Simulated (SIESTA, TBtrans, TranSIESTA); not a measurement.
## B chain with one Li atom in line (relaxed at zero bias, lead layers held): electron transport

Aim: how much does the transmission of B chain with one Li atom in line (relaxed at zero bias, lead layers held) hang on the level of theory, and what does each level cost? The current runs along the third cell vector; the first and last atoms are layers of the leads.

Program: SIESTA 5.4.2, TranSIESTA 5.4.2 and TBtrans 5.4.2. Level of theory: PBE, numerical atomic orbitals (DZP), PseudoDojo norm-conserving files converted to PSML; other levels are named step by step, in the first sound run; inputs show where later runs differ. Results are calculated unless marked as measured.

## 1. The starting structure

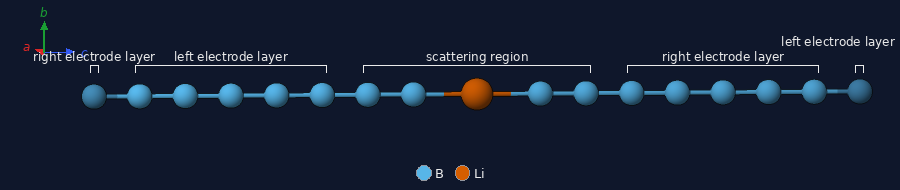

The cell as given, from the side, with the c axis across the page (boron blue, lithium orange). Some periodic images of atoms are drawn too.

The cell holds 15 atoms: 14 B and 1 Li. Cell: a = 9.000 Å, b = 9.000 Å, c = 24.459 Å, α = 90.0°, β = 90.0°, γ = 90.0°. Regions: left electrode layer, 5 atoms (5 B); scattering region, 5 atoms (4 B and 1 Li); right electrode layer, 5 atoms (5 B). Vacuum lies along a and b. The structure's axis is c.

As a file:

```cif
data_structure
_symmetry_space_group_name_H-M 'P 1'
_symmetry_Int_Tables_number 1
_cell_length_a 9.0000
_cell_length_b 9.0000
_cell_length_c 24.4592
_cell_angle_alpha 90.000
_cell_angle_beta 90.000
_cell_angle_gamma 90.000
_cell_volume 1981.20
loop_
_atom_site_label
_atom_site_type_symbol
_atom_site_fract_x
_atom_site_fract_y
_atom_site_fract_z
_atom_site_occupancy
B1 B 0.50000 0.50000 0.03169 1
B2 B 0.50000 0.50000 0.09506 1
B3 B 0.50000 0.50000 0.15843 1
B4 B 0.50000 0.50000 0.22180 1
B5 B 0.50000 0.50000 0.28517 1
B6 B 0.50000 0.50000 0.34854 1
B7 B 0.50000 0.50000 0.41191 1
Li8 Li 0.50000 0.50000 0.50000 1
B9 B 0.50000 0.50000 0.58809 1
B10 B 0.50000 0.50000 0.65146 1
B11 B 0.50000 0.50000 0.71483 1
B12 B 0.50000 0.50000 0.77820 1
B13 B 0.50000 0.50000 0.84157 1
B14 B 0.50000 0.50000 0.90494 1
B15 B 0.50000 0.50000 0.96831 1
```

## 2. Relaxing the channel

Contact distances set the coupling to the leads, so they are relaxed before any transport step; the lead layers are held so that they stay copies of the electrode cell.

Contents of RELAX.fdf:

```
SystemLabel RELAX
NumberOfAtoms 15
NumberOfSpecies 2
%block ChemicalSpeciesLabel
  1 5 B
  2 3 Li
%endblock ChemicalSpeciesLabel
LatticeConstant 1.0 Ang
%block LatticeVectors
  9.000000 0.000000 0.000000
  0.000000 9.000000 0.000000
  0.000000 0.000000 24.459200
%endblock LatticeVectors
AtomicCoordinatesFormat Ang
%block AtomicCoordinatesAndAtomicSpecies
  4.500000 4.500000 0.775000 1
  4.500000 4.500000 2.325000 1
  4.500000 4.500000 3.875000 1
  4.500000 4.500000 5.425000 1
  4.500000 4.500000 6.975000 1
  4.500000 4.500000 8.525000 1
  4.500000 4.500000 10.075000 1
  4.500000 4.500000 12.229600 2
  4.500000 4.500000 14.384200 1
  4.500000 4.500000 15.934200 1
  4.500000 4.500000 17.484200 1
  4.500000 4.500000 19.034200 1
  4.500000 4.500000 20.584200 1
  4.500000 4.500000 22.134200 1
  4.500000 4.500000 23.684200 1
%endblock AtomicCoordinatesAndAtomicSpecies
XC.Functional GGA
XC.Authors PBE
PAO.BasisSize DZP
PAO.EnergyShift 0.01 Ry
PAO.SplitNorm 0.15
Mesh.Cutoff 300 Ry
ElectronicTemperature 800 K
Spin non-polarized
MaxSCFIterations 100
SCF.MustConverge false
SCF.DM.Tolerance 0.0002
SCF.H.Tolerance 0.002 eV
SCF.Mixer.Method Pulay
SCF.Mixer.Weight 0.1
SCF.Mixer.History 10
WriteMullikenPop 1
PAO.Polarization.NonPerturbative true
%block kgrid.MonkhorstPack
  1 0 0 0.0
  0 1 0 0.0
  0 0 4 0.0
%endblock kgrid.MonkhorstPack
MD.TypeOfRun Broyden
MD.Steps 40
MD.MaxForceTol 0.05 eV/Ang
MD.MaxDispl 0.15 Ang
Geometry.Must.Converge false
WriteForces true
WriteMDXmol true
%block Geometry.Constraints
  atom [1 -- 5]
  atom [11 -- 15]
%endblock Geometry.Constraints
```

Run with:

```sh
$ OMP_NUM_THREADS=1 mpirun -n 2 siesta RELAX.fdf > relax.out
```

What it wrote:

```text
[set-up: chosen lines alone; mixer, timer, moment and ruler lines and repeats of a warning are left out throughout]
                           *  WELCOME TO SIESTA  *
reinit: Reading from file RELAX.fdf
reinit: System Label: RELAX
Semicore shell(s) with  2 electrons included in the valence for Li
%block PAO.Basis                 # Define Basis set
# WARNING: This information might be incomplete!
B                     3                    # Species label, number of l-shells
 n=2   0   2                         # n, l, Nzeta
   5.254      3.670
   1.000      1.000
 n=2   1   2                         # n, l, Nzeta
   6.393      4.475
   1.000      1.000
 n=3   2   1                         # n, l, Nzeta
   6.393
   1.000
Li                    3                    # Species label, number of l-shells
 n=1   0   1                         # n, l, Nzeta
   2.447
   1.000
 n=2   0   2                         # n, l, Nzeta
   8.986      6.783
   1.000      1.000
 n=2   1   1                         # n, l, Nzeta
   8.986
   1.000
%endblock PAO.Basis
siesta: System type = bulk
initatomlists: Number of atoms, orbitals, and projectors:     15   188   120
redata: Spin configuration                          = none
redata: Mesh Cutoff                                 =   300.0000 Ry
redata: Max. number of SCF Iter                     =      100
Total number of electrons:    45.000000
siesta: k-grid: Number of k-points = 3
  [ 1 -- 5 ]
  [ 11 -- 15 ]
                        Begin Broyden opt. move =      0
Attempting to read DM from file... Failed...
InitMesh: MESH = 96 x 96 x 256 = 2359296
InitMesh: Mesh cutoff (required, used) =   300.000   302.759 Ry
[...]
iscf     Eharris(eV)        E_KS(eV)     FreeEng(eV)     dDmax    Ef(eV) dHmax(eV)
   scf:    1    -1294.800508    -1281.995935    -1282.157889  1.918876 -6.749182  5.047327
   scf:    2    -1283.361389    -1282.777587    -1282.946467  0.015691 -6.559945  3.603611
   scf:    3    -1283.655618    -1283.399075    -1283.578267  0.040985 -6.055816  2.674627
   scf:    4    -1283.618835    -1283.666724    -1283.846238  0.021364 -5.820925  2.060166
   scf:    5    -1283.848511    -1283.891266    -1284.098754  0.043379 -5.445210  0.531999
   scf:    6    -1283.914627    -1283.922812    -1284.128022  0.005023 -5.434281  0.338077
   scf:    7    -1283.922417    -1283.923686    -1284.132471  0.002684 -5.441813  0.146476
   scf:    8    -1283.919432    -1283.922243    -1284.133418  0.003304 -5.448947  0.122486
   scf:    9    -1283.917627    -1283.924683    -1284.129888  0.009487 -5.471599  0.251017
   scf:   10    -1283.903477    -1283.918796    -1284.133983  0.004325 -5.467603  0.145138
   scf:   11    -1283.913267    -1283.916215    -1284.132565  0.000562 -5.466636  0.202374
   scf:   12    -1283.927254    -1283.922404    -1284.134858  0.002723 -5.468691  0.048680
   scf:   13    -1283.927037    -1283.924983    -1284.134821  0.001502 -5.470933  0.046409
   scf:   14    -1283.922105    -1283.923631    -1284.134983  0.000618 -5.471128  0.007316
   scf:   15    -1283.923899    -1283.923766    -1284.134984  0.000136 -5.471178  0.001799
SCF Convergence by DM+H criterion
max |DM_out - DM_in|         :     0.0001362757
max |H_out - H_in|      (eV) :     0.0017992576
SCF cycle converged after 15 iterations
[...]
siesta: E_KS(eV) =            -1283.9238
[...]
Max    2.415520    constrained
[...]
Begin Broyden opt. move =      1
[...]
InitMesh: MESH = 96 x 96 x 256 = 2359296
InitMesh: Mesh cutoff (required, used) =   300.000   302.759 Ry
[...]
iscf     Eharris(eV)        E_KS(eV)     FreeEng(eV)     dDmax    Ef(eV) dHmax(eV)
   scf:    1    -1278.564172    -1282.166154    -1282.336659  0.036345 -5.447788  4.105397
   scf:    2     -388.965693     -994.367263     -994.522330  0.390789 -4.933239 50.777992
   scf:    3    -1321.529550    -1283.325910    -1283.502851  0.387992 -5.405161  2.174973
[... further lines left out ...]
   scf:    9    -1284.113011    -1284.113037    -1284.294004  0.000100 -5.433074  0.009086
   scf:   10    -1284.113100    -1284.113069    -1284.294006  0.000030 -5.433100  0.005849
   scf:   11    -1284.113170    -1284.113122    -1284.294005  0.000056 -5.433156  0.003786
   scf:   12    -1284.113083    -1284.113103    -1284.294006  0.000019 -5.433153  0.001297
SCF Convergence by DM+H criterion
max |DM_out - DM_in|         :     0.0000192761
max |H_out - H_in|      (eV) :     0.0012969116
SCF cycle converged after 12 iterations
[...]
siesta: E_KS(eV) =            -1284.1131
[...]
Max    0.329201    constrained
[...]
Begin Broyden opt. move =      3
[...]
InitMesh: MESH = 96 x 96 x 256 = 2359296
InitMesh: Mesh cutoff (required, used) =   300.000   302.759 Ry
[...]
iscf     Eharris(eV)        E_KS(eV)     FreeEng(eV)     dDmax    Ef(eV) dHmax(eV)
   scf:    1    -1282.832305    -1283.721709    -1283.896818  0.012944 -5.429474  1.943774
   scf:    2     -739.056312    -1104.830648    -1105.018557  0.354058 -4.620725 39.675937
   scf:    3    -1292.114490    -1284.123449    -1284.301425  0.353716 -5.419906  0.154000
   scf:    4    -1284.126410    -1284.125813    -1284.303794  0.000818 -5.421478  0.034240
   scf:    5    -1284.125518    -1284.125692    -1284.303988  0.000314 -5.422690  0.021297
   scf:    6    -1284.124710    -1284.125233    -1284.304059  0.000417 -5.424813  0.011140
   scf:    7    -1284.125195    -1284.125215    -1284.304062  0.000050 -5.425053  0.009998
   scf:    8    -1284.125206    -1284.125214    -1284.304064  0.000125 -5.425572  0.006839
   scf:    9    -1284.124967    -1284.125097    -1284.304063  0.000151 -5.426383  0.004956
   scf:   10    -1284.125086    -1284.125093    -1284.304067  0.000039 -5.426480  0.003662
   scf:   11    -1284.125192    -1284.125142    -1284.304068  0.000032 -5.426374  0.001352
SCF Convergence by DM+H criterion
max |DM_out - DM_in|         :     0.0000323075
max |H_out - H_in|      (eV) :     0.0013520837
SCF cycle converged after 11 iterations
[...]
siesta: E_KS(eV) =            -1284.1251
[...]
Max    0.136345    constrained
[...]
Begin Broyden opt. move =      4
[...]
InitMesh: MESH = 96 x 96 x 256 = 2359296
InitMesh: Mesh cutoff (required, used) =   300.000   302.759 Ry
[...]
iscf     Eharris(eV)        E_KS(eV)     FreeEng(eV)     dDmax    Ef(eV) dHmax(eV)
   scf:    1    -1284.007752    -1284.090534    -1284.267248  0.004175 -5.425358  0.564730
   scf:    2    -1226.028779    -1264.978573    -1265.276509  0.068574 -5.280015 12.707740
   scf:    3    -1285.032154    -1284.127047    -1284.304686  0.068390 -5.422223  0.015654
   scf:    4    -1284.127035    -1284.127044    -1284.304704  0.000056 -5.422311  0.008424
   scf:    5    -1284.126989    -1284.127018    -1284.304709  0.000050 -5.422405  0.007247
   scf:    6    -1284.126995    -1284.127007    -1284.304711  0.000027 -5.422451  0.007339
   scf:    7    -1284.126930    -1284.126969    -1284.304712  0.000072 -5.422613  0.006111
   scf:    8    -1284.126988    -1284.126979    -1284.304713  0.000026 -5.422629  0.003982
   scf:    9    -1284.127004    -1284.126992    -1284.304713  0.000042 -5.422661  0.000891
SCF Convergence by DM+H criterion
max |DM_out - DM_in|         :     0.0000422842
max |H_out - H_in|      (eV) :     0.0008908058
SCF cycle converged after 9 iterations
[...]
siesta: E_KS(eV) =            -1284.1270
[...]
Max    0.008455    constrained
[...]
outcoor: Relaxed atomic coordinates (Ang):
[...]
siesta: Final energy (eV):
siesta:  Band Struct. =    -491.570919
siesta:       Kinetic =     813.342694
siesta:       Hartree =    1278.735213
siesta:         Edftu =       0.000000
siesta:       Eso     =       0.000000
siesta:    Ext. field =       0.000000
siesta:         Exch. =    -428.874416
siesta:         Corr. =     -44.075719
siesta:     Bulk bias =       0.000000
siesta:   Exch.-corr. =    -472.950135
siesta:  Ion-electron =   -3305.511412
siesta:       Ion-ion =     402.256648
siesta:       Ekinion =       0.000000
siesta: D3 dispersion =       0.000000
siesta:         Total =   -1284.126992
siesta:         Fermi =      -5.422661
siesta: Atomic forces (eV/Ang):
siesta:      1   -0.000000    0.000000   -0.018764
siesta:      2   -0.000000    0.000000   -0.146163
siesta:      3    0.000000    0.000000   -0.117314
siesta:      4   -0.000000    0.000000    0.380006
siesta:      5   -0.000000    0.000000   -0.063689
siesta:      6    0.000000   -0.000000   -0.008340
siesta:      7   -0.000000   -0.000000    0.001195
siesta:      8    0.000000    0.000000   -0.000008
siesta:      9    0.000000   -0.000000   -0.001041
siesta:     10   -0.000000   -0.000000    0.008455
siesta:     11   -0.000000    0.000000    0.063590
siesta:     12    0.000000   -0.000000   -0.380131
siesta:     13   -0.000000   -0.000000    0.117260
siesta:     14    0.000000   -0.000000    0.146165
siesta:     15    0.000000    0.000000    0.018779
siesta: ----------------------------------------
siesta:    Tot    0.000000    0.000000   -0.000001
[...]
WARNING: BASIS_ENTHALPY and BASIS_HARRIS_ENTHALPY files are deprecated. They will be removed in future releases.
[...]
Mulliken Atomic Populations:
Atom #   charge [q] valence [e]  Species
     1    -0.006384    3.006384  B
     2     0.002130    2.997870  B
     3     0.015099    2.984901  B
     4    -0.003538    3.003538  B
     5    -0.088512    3.088512  B
     6     0.093373    2.906627  B
     7     0.012562    2.987438  B
     8    -0.049484    3.049484  Li
     9     0.012575    2.987425  B
    10     0.093391    2.906609  B
    11    -0.088504    3.088504  B
    12    -0.003545    3.003545  B
    13     0.015091    2.984909  B
    14     0.002130    2.997870  B
    15    -0.006383    3.006383  B
--------------------
 Total     0.000000
[...]
Job completed
Job completed
```

Elapsed: 1.7 min, on 2 MPI ranks of Arm Neoverse V1, shared host; peak memory 0.73 GiB.

The steps of the relaxation:

```csv
step,energy less that of the first step (eV)
1,0.0000
2,-0.1262
3,-0.1893
4,-0.2013
```

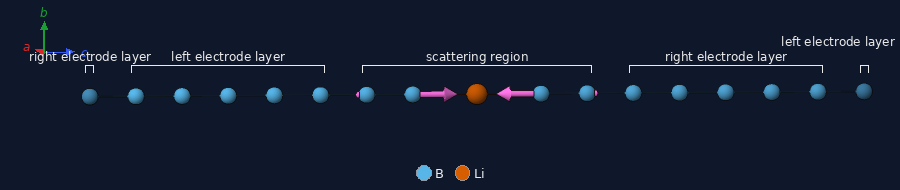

Displacements in the relaxation, exaggerated; the longest in the cell stands for 0.06 Å. Some periodic images of atoms are drawn too.

The atoms that moved most (Å):

```csv
atom,dx,dy,dz,length
B7,0.000,0.000,0.064,0.064
B9,0.000,0.000,-0.064,0.064
B10,0.000,0.000,0.008,0.008
B6,0.000,0.000,-0.008,0.008
```

The relaxed structure:

```cif
data_structure
_symmetry_space_group_name_H-M 'P 1'
_symmetry_Int_Tables_number 1
_cell_length_a 9.0000
_cell_length_b 9.0000
_cell_length_c 24.4592
_cell_angle_alpha 90.000
_cell_angle_beta 90.000
_cell_angle_gamma 90.000
_cell_volume 1981.20
loop_
_atom_site_label
_atom_site_type_symbol
_atom_site_fract_x
_atom_site_fract_y
_atom_site_fract_z
_atom_site_occupancy
B1 B 0.50000 0.50000 0.03169 1
B2 B 0.50000 0.50000 0.09506 1
B3 B 0.50000 0.50000 0.15843 1
B4 B 0.50000 0.50000 0.22180 1
B5 B 0.50000 0.50000 0.28517 1
B6 B 0.50000 0.50000 0.34821 1
B7 B 0.50000 0.50000 0.41454 1
Li8 Li 0.50000 0.50000 0.50000 1
B9 B 0.50000 0.50000 0.58546 1
B10 B 0.50000 0.50000 0.65179 1
B11 B 0.50000 0.50000 0.71483 1
B12 B 0.50000 0.50000 0.77820 1
B13 B 0.50000 0.50000 0.84157 1
B14 B 0.50000 0.50000 0.90494 1
B15 B 0.50000 0.50000 0.96831 1
```

Numbers from this step:

* free energy: -1284.3047 eV
* Fermi energy: -5.423 eV
* orbitals: 188
* largest force component on a free atom: 0.008455 eV/Å
* geometry steps: 5

The path lists 4 of the run's 5 geometries; the energy of the last one is missing from the table. From the first geometry to the last the energy changes by -0.203 eV.

## 3. The electrode

This step: PBE, numerical atomic orbitals (DZP), PseudoDojo norm-conserving files converted to PSML; periodic bulk run (SIESTA 5.4.2).

System of this step: principal layer of the lead. The cell holds 5 atoms: 5 B. Cell: a = 9.000 Å, b = 9.000 Å, c = 7.750 Å, α = 90.0°, β = 90.0°, γ = 90.0°. Vacuum lies along a and b. The structure's axis is c.

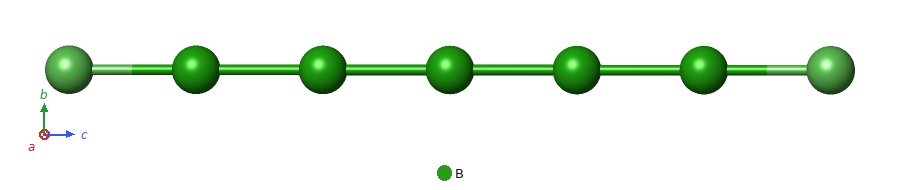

The cell of this step (boron green). Some periodic images of atoms are drawn too.

First the electrode alone: a periodic run of one principal layer, saved for the self-energies. Its Fermi level is the reference for all that follows.

Contents of ELEC.fdf:

```
SystemLabel ELEC
NumberOfAtoms 5
NumberOfSpecies 2
%block ChemicalSpeciesLabel
  1 5 B
  2 3 Li
%endblock ChemicalSpeciesLabel
LatticeConstant 1.0 Ang
%block LatticeVectors
  9.000000 0.000000 0.000000
  0.000000 9.000000 0.000000
  0.000000 0.000000 7.750000
%endblock LatticeVectors
AtomicCoordinatesFormat Ang
%block AtomicCoordinatesAndAtomicSpecies
  4.500000 4.500000 0.775000 1
  4.500000 4.500000 2.325000 1
  4.500000 4.500000 3.875000 1
  4.500000 4.500000 5.425000 1
  4.500000 4.500000 6.975000 1
%endblock AtomicCoordinatesAndAtomicSpecies
XC.Functional GGA
XC.Authors PBE
PAO.BasisSize DZP
PAO.EnergyShift 0.01 Ry
PAO.SplitNorm 0.15
Mesh.Cutoff 300 Ry
ElectronicTemperature 300 K
Spin non-polarized
MaxSCFIterations 200
SCF.MustConverge true
SCF.DM.Tolerance 0.0001
SCF.H.Tolerance 0.001 eV
SCF.Mixer.Method Pulay
SCF.Mixer.Weight 0.1
SCF.Mixer.History 10
WriteMullikenPop 1
PAO.Polarization.NonPerturbative true
%block kgrid.MonkhorstPack
  1 0 0 0.0
  0 1 0 0.0
  0 0 40 0.0
%endblock kgrid.MonkhorstPack
Diag.ParallelOverK true
TS.HS.Save true
```

Run with:

```sh
$ OMP_NUM_THREADS=1 mpirun -n 2 siesta ELEC.fdf > dzp.lead.out
```

What it wrote:

```text
[set-up: chosen lines alone; mixer, timer, moment and ruler lines and repeats of a warning are left out throughout]
                           *  WELCOME TO SIESTA  *
reinit: Reading from file ELEC.fdf
reinit: System Label: ELEC
Semicore shell(s) with  2 electrons included in the valence for Li
%block PAO.Basis                 # Define Basis set
# WARNING: This information might be incomplete!
B                     3                    # Species label, number of l-shells
 n=2   0   2                         # n, l, Nzeta
   5.254      3.670
   1.000      1.000
 n=2   1   2                         # n, l, Nzeta
   6.393      4.475
   1.000      1.000
 n=3   2   1                         # n, l, Nzeta
   6.393
   1.000
Li                    3                    # Species label, number of l-shells
 n=1   0   1                         # n, l, Nzeta
   2.447
   1.000
 n=2   0   2                         # n, l, Nzeta
   8.986      6.783
   1.000      1.000
 n=2   1   1                         # n, l, Nzeta
   8.986
   1.000
%endblock PAO.Basis
siesta: System type = chain
initatomlists: Number of atoms, orbitals, and projectors:      5    65    40
redata: Spin configuration                          = none
redata: Mesh Cutoff                                 =   300.0000 Ry
redata: Max. number of SCF Iter                     =      200
Total number of electrons:    15.000000
siesta: k-grid: Number of k-points = 21
Attempting to read DM from file... Failed...
InitMesh: MESH = 96 x 96 x 90 = 829440
InitMesh: Mesh cutoff (required, used) =   300.000   314.456 Ry
[...]
iscf     Eharris(eV)        E_KS(eV)     FreeEng(eV)     dDmax    Ef(eV) dHmax(eV)
   scf:    1     -395.234134     -389.603983     -389.609871  1.918102 -6.806724  3.342290
   scf:    2     -389.840865     -389.723652     -389.729537  0.009603 -6.606826  2.863585
   scf:    3     -390.340826     -390.082159     -390.088025  0.053215 -5.456385  0.090972
   scf:    4     -390.082066     -390.082244     -390.088109  0.002463 -5.373079  0.205619
   scf:    5     -390.082865     -390.082582     -390.088446  0.003170 -5.551197  0.003930
mix: Pulay -- inversion failed, > SVD [rank/size] 2 / 4
   scf:    6     -390.082583     -390.082582     -390.088447  0.000061 -5.549199  0.000225
SCF Convergence by DM+H criterion
max |DM_out - DM_in|         :     0.0000605834
max |H_out - H_in|      (eV) :     0.0002253482
SCF cycle converged after 6 iterations
[...]
siesta: E_KS(eV) =             -390.0826
[...]
Max    0.000000    constrained
[...]
siesta: Final energy (eV):
siesta:  Band Struct. =    -142.818677
siesta:       Kinetic =     242.305221
siesta:       Hartree =     425.574813
siesta:         Edftu =       0.000000
siesta:       Eso     =       0.000000
siesta:    Ext. field =       0.000000
siesta:         Exch. =    -138.431810
siesta:         Corr. =     -15.185112
siesta:     Bulk bias =       0.000000
siesta:   Exch.-corr. =    -153.616922
siesta:  Ion-electron =   -1057.017449
siesta:       Ion-ion =     152.671755
siesta:       Ekinion =       0.000000
siesta: D3 dispersion =       0.000000
siesta:         Total =    -390.082582
siesta:         Fermi =      -5.549199
[...]
WARNING: BASIS_ENTHALPY and BASIS_HARRIS_ENTHALPY files are deprecated. They will be removed in future releases.
[...]
Mulliken Atomic Populations:
Atom #   charge [q] valence [e]  Species
     1     0.000000    3.000000  B
     2    -0.000000    3.000000  B
     3    -0.000000    3.000000  B
     4     0.000000    3.000000  B
     5    -0.000000    3.000000  B
--------------------
 Total    -0.000000
[...]
Job completed
Job completed
```

It took 5.1 s on 2 MPI ranks; peak memory 0.45 GiB.

This step gave:

```yaml
free_energy: -390.0884 eV
fermi_energy: -5.549 eV
orbitals: 65
largest_coupling_past_the_next_principal_layer: 0 eV
```

SIESTA lists orbital radii in bohr. The longest on the lead's atoms, 6.39 bohr, is 3.38 Å, so two such orbitals overlap up to 6.77 Å; the nearest atoms of layers two apart are 9.30 Å apart. The projectors of the pseudopotentials let the Hamiltonian reach a little farther than the overlap.

A principal layer may touch only the next one. The stored Hamiltonian has no element past the next layer.

(Part 1 of 4 ends here.)

[Logs are printed without paths, hosts, clocks, repeated set-up lines and the standing remarks that a program may print on its own settings, such as how far it seeks lower states.]

[Hosts, paths, dates, database ids (printed as entryN), source tags and the programs' standing remarks are cut or masked in the printed files.]

[The hand estimate by Mott's formula is printed only where it lies within 25 % of the full integral.]
